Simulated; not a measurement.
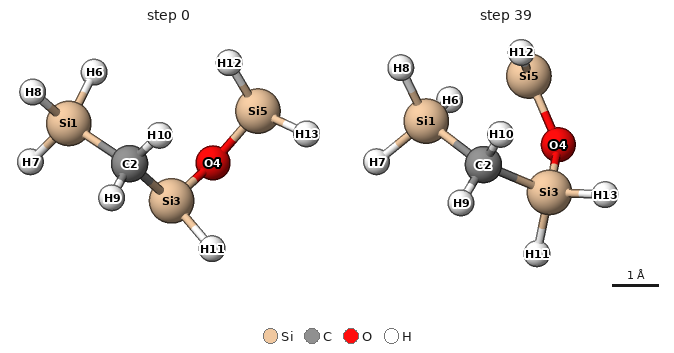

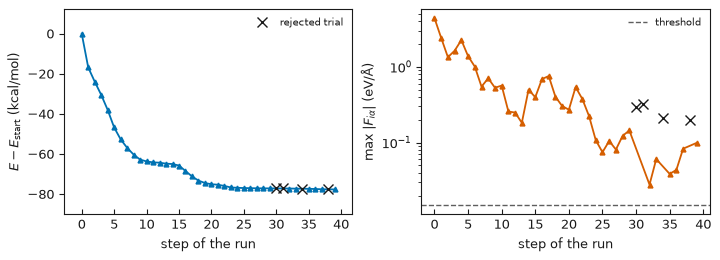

First and last geometry of a relaxation of CH₈OSi₃, with the history of the run. The picture is a ball-and-stick view, seen at a tilt.

The run was meant to prepare an end point of a later path (inversion) calculation, from a guessed geometry; whether the relaxed structure still is that end point isn't judged here.

All numbers below come from RKS PBE0/def2-SVP.

Input
```yaml
crystal:
  periodic: [false, false, false]
  atoms:
    - { symbol: Si, position_ang: [-1.1505, -1.4736, -0.6267] }
    - { symbol: C, position_ang: [-0.2203, -0.7784, 0.7778] }
    - { symbol: Si, position_ang: [1.3979, -0.25, 0.0569] }
    - { symbol: O, position_ang: [1.4816, 1.0316, -0.8536] }
    - { symbol: Si, position_ang: [0.7704, 2.4207, -0.5855] }
    - { symbol: H, position_ang: [-1.4844, -0.3717, -1.6595] }
    - { symbol: H, position_ang: [-0.4741, -2.5658, -1.2856] }
    - { symbol: H, position_ang: [-2.4637, -1.9204, -0.1491] }
    - { symbol: H, position_ang: [-0.0578, -1.5423, 1.5694] }
    - { symbol: H, position_ang: [-0.7195, 0.0571, 1.3028] }
    - { symbol: H, position_ang: [2.3683, -0.0152, 1.2119] }
    - { symbol: H, position_ang: [-0.6859, 2.3128, -0.4049] }
    - { symbol: H, position_ang: [1.2585, 3.0605, 0.6607] }
basis:
  gaussian: { orbitals: def2-SVP }
hamiltonian:
  xc: pbe0
relax:
  f_tol: 0.015
  max_steps: 40
output:
  orbitals: {}
```

Run as
```bash
dft run input.yaml --threads 2 --pin off --max-ram 3072MiB --backend cpu --events-out ev --progress --plain --runs-dir out
```

**What do the curves and the structures tell?**

The relaxation stopped without meeting its thresholds, so the last structure isn't shown to be converged. It used up its limit of 40 steps. Over 35 accepted moves (39 points after the start) the energy falls by 77.7 kcal/mol. The largest force component goes from 4.4 to 0.099 eV/Å. The line search rejected the trial steps at points 30, 31, 34, 38 of the run, counted from 0. The largest move after the best rigid fit is that of H13, 1.86 Å. By element the largest moves are H 1.86 Å, Si 1.78 Å, O 0.47 Å, C 0.39 Å. Near-neighbour distances that change, for instance: Si5–H13 1.483 → 3.975 Å, Si5–H6 3.746 → 1.855 Å, Si3–H13 3.368 → 1.493 Å, Si1–Si5 4.342 → 2.987 Å. New bonds form: Si3–H13 (3.37 → 1.49 Å). Bonds break: Si5–H13 (1.48 → 3.98 Å). Bond angles that change, for instance: O4–Si5–H12 113.6° → 98.9°, C2–Si3–O4 120.3° → 107.2°, H6–Si1–H7 109.6° → 99.2°. Among other motions, groups turn about O4–Si5 by about 85°, Si1–C2 by about 40°. The run took 2.1 min on 2 threads of Intel(R) Xeon(R) Platinum 8375C CPU @ 2.90GHz (Ice Lake) (shared host), peak memory 0.32 GiB.
